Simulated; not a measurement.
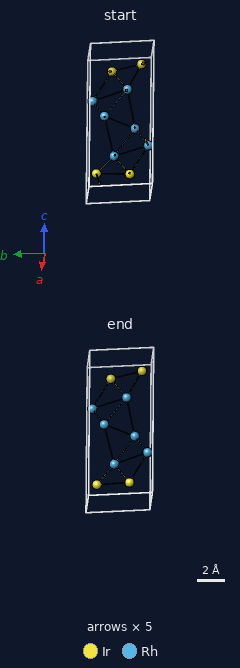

The structure of crystalline Ir2Rh3 (a generated structure, set up in P1) (coarse preliminary run) before (top) and after (bottom) a relaxation, at one scale. The orange arrows give the displacements (the part carried along by the change of the cell is left out), magnified 5 times.

The picture is a ball-and-stick view of the cell of the calculation, seen from a free direction.

Method: DFT PBE, scalar-relativistic, plane waves, PAW.

Input file:
```yaml
crystal:
  lattice:
    - [1.3089203358, 2.3677996816, -0.0209100169]
    - [-4.0631262681, 2.4465302016, -0.017142182]
    - [0.0150407072, -1.6857335372, 11.2286265014]
  atoms:
    - { symbol: Ir, position: [0.1214100984, 0.3531443928, 0.0871691069] }
    - { symbol: Ir, position: [0.4385976248, 0.8694222575, 0.1410867483] }
    - { symbol: Ir, position: [0.369224419, 0.1795121192, 0.8818011416] }
    - { symbol: Ir, position: [0.9043713021, 0.6211593235, 0.9038956435] }
    - { symbol: Rh, position: [0.1933054012, 0.0626869476, 0.2900514077] }
    - { symbol: Rh, position: [0.7822512356, 0.5799267233, 0.2966720424] }
    - { symbol: Rh, position: [0.3412404045, 0.3964431731, 0.7073835542] }
    - { symbol: Rh, position: [0.8368540664, 0.924421183, 0.6946964046] }
    - { symbol: Rh, position: [0.7759017913, 0.2537061164, 0.4816544994] }
    - { symbol: Rh, position: [0.2368436568, 0.7595777636, 0.5155894514] }
basis:
  ecutwfc: 420
kpoints:
  mp_grid: { grid: [8, 6, 8] }
hamiltonian:
  xc: pbe
scf:
  occupations: { method: gaussian, width: 0.2 }
  lower_state_search: "off"
output:
  forces: true
  stress: true
  eigenvalues: true
relax:
  adjacent_minimum: "off"
  f_tol: 0.025
  max_steps: 60
  cell: { stress_tol: 0.25 }
```

Run as
```bash
dft run input.yaml --threads 1 --pin off --max-ram 3072MiB --backend cpu --events-out ev --progress --plain --runs-dir out
```

> Summarise the run.

The run was cut off at its time limit before the relaxation converged, so the last structure is only a point on the way. Over 1 geometry step the energy falls by 403 meV per atom. The largest force component goes from 14 to 3.8 eV/Å. Pressure: 23.62 GPa at the start and 0.14 GPa at the end. Ir2 moves most relative to the cell: 0.20 Å along [1 −1 −1]. Largest moves by element: Ir 0.20 Å, Rh 0.13 Å. The volume changes by +2.7 %, with a 2.706 → 2.726 Å (+0.8 %), b 4.743 → 4.774 Å (+0.7 %), c 11.354 → 11.501 Å (+1.3 %), α 94.7° → 94.4°, β 97.9° → 98.2°, γ 87.9° → 88.5°. Near-neighbour distances that change, for instance: Ir2–Rh5 2.038 → 2.398 Å, Ir3–Rh7 2.296 → 2.458 Å, Ir2–Rh5 (another image) 2.610 → 2.769 Å, Ir3–Ir4 2.416 → 2.575 Å. The space group stays P1 (No. 1).

The PBE cell relaxation behind this (10 atoms in its input) was stopped at its time limit after 9.2 min of wall time on one thread of Intel Xeon Platinum 8375C (Ice Lake), with a peak memory of 1.9 GiB. The host was shared, so the time is rough. The program was a development build.
